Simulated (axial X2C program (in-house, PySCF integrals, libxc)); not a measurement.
Run report: In₂, relativistic diatomic calculation

System: In₂, single determinant with Ω = 2 (not the lowest found).
Method: PBE0, two-component X2C with atomic mean-field Coulomb and Gaunt terms, In dyall-cv3z (cores contracted) (axial X2C program (in-house, PySCF integrals, libxc)).

## Input
```
{"zs": [49, 49], "q": 0, "bas": ["dyall-cv3z", "dyall-cv3z"], "levels": ["PBE0", "HF", "PBE50"], "cc": true, "r0": 2.84, "thr": -1.0, "nmax": 90, "npts": 10, "nst": 2, "ntry": 6}
```

The line is the task of a batch: nuclear charges, charge, bases, the levels to run, a first guess of the distance and further settings. This report covers PBE0 with spin-orbit coupling. The log is that of the reference distance 3.045 Å, started from orbitals converged before.

The run was one of a batch that the task file lists, launched with:
```bash
python <driver script> task.json out
```

## The program's output
```
two-component X2C + atomic mean field  PBE0
basis functions 258  fitting functions 1300  grid points 5804
iter        total energy     max residual
   1     -11756.427109597     1.57e-05
   2     -11756.427109598     2.24e-06
converged
one-electron -17008.96289511  Coulomb 5163.61140243  exact exchange -79.25854186  xc functional -242.52419312  nuclear repulsion 417.25927206  atomic mean-field constant -6.55215400
```

## The points of the curve

```
R (Å)    E (hartree)  dipole (D; origin at the first atom, positive when the second is positive)  highest filled (eV)  lowest empty (eV)
2.649  −11756.415120                                                                        0.00                −4.37              −3.19
2.771  −11756.422154                                                                        0.00                −4.23              −3.06
2.862  −11756.425135                                                                        0.00                −4.13              −2.98
2.954  −11756.426669                                                                        0.00                −4.04              −2.91
3.045  −11756.427110                                                                        0.00                −3.96              −2.84
3.152  −11756.426587                                                                        0.00                −3.87              −2.76
3.258  −11756.425266                                                                        0.00                −3.79              −2.70
3.395  −11756.422755                                                                        0.00                −3.69              −2.63
3.563  −11756.418936                                                                        0.00                −3.59              −2.55
```

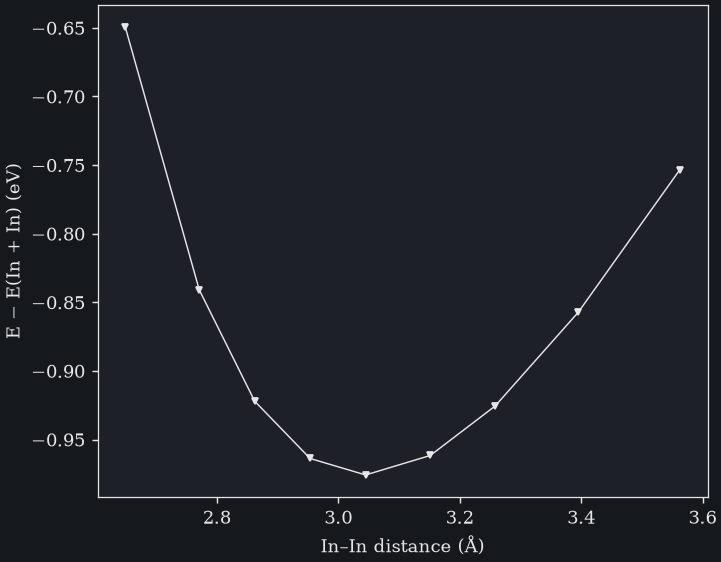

Figure 1. Energy at 9 bond lengths, for one set of occupations held fixed; the line joins the points. A polynomial of degree 6 through 9 points gives rₑ = 3.043 Å, ωₑ = 112.9 cm⁻¹, ωₑxₑ = 0.26 cm⁻¹ and Bₑ = 0.03168 cm⁻¹. The minimum lies 0.98 eV below In + In, each computed as one determinant at the same level.

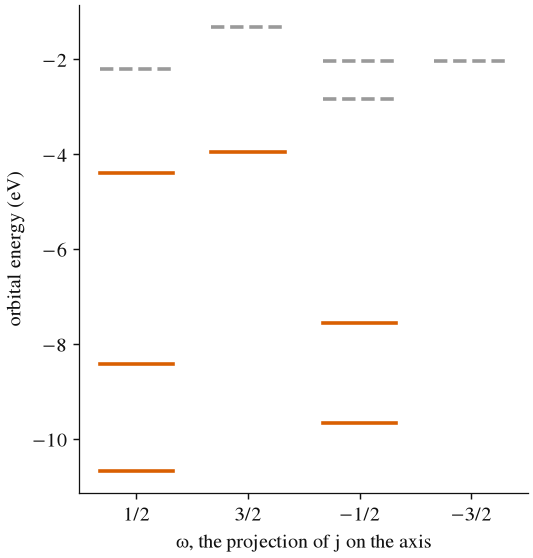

Figure 2. Orbital energies near the frontier at 3.04 Å, filled (solid) and empty (dashed). The highest filled spinor (3/2; 48 % In p, 48 % In p) lies at −3.96 eV, the lowest empty one (−1/2; 48 % In p, 48 % In p) at −2.84 eV.

## Key numbers

- outcome: converged
- bond length rₑ: 3.043 Å
- ωₑ: 112.9 cm⁻¹
- energy at the minimum: −11756.42711 hartree
- depth below the fragments: 0.98 eV
- hardware: 1 thread of Arm Neoverse V1, 24 GiB of memory available, shared host
- wall time: 19 s
- peak memory: 0.62 GiB

## Remarks

Caveats: 9 of the 10 points asked for were kept.
